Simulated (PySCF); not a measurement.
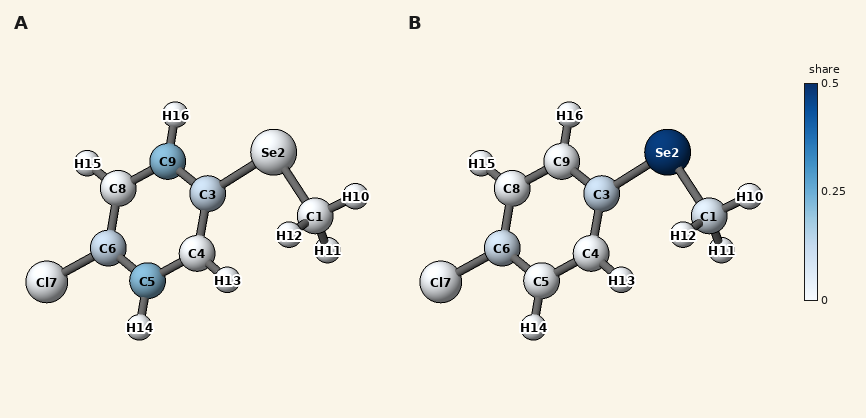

Each panel colours the atoms by their Löwdin share in one orbital (up to four of the largest shares; other atoms are shown as zero). Computed geometry: PBE0-D3(BJ)/def2-SVP optimisation. No frequency run is at hand to confirm it as a minimum. Level of theory: ωB97X-D/def2-SVPD (PySCF 2.14.0).

**The panels show the HOMO, LUMO, in some order. Which is which?**

A: LUMO, 0.96 eV; C5 0.21, C9 0.21, C3 0.11, C6 0.11
B: HOMO, −7.78 eV; Se2 0.47, C3 0.11, C6 0.09, C1 0.06

Run time: the TDDFT wB97X-D/def2-SVPD run behind this (16 atoms in its input) took 93 s on one thread of Arm Neoverse V2, with a peak memory of 1.2 GiB. The host was shared with other jobs, which can slow a run.
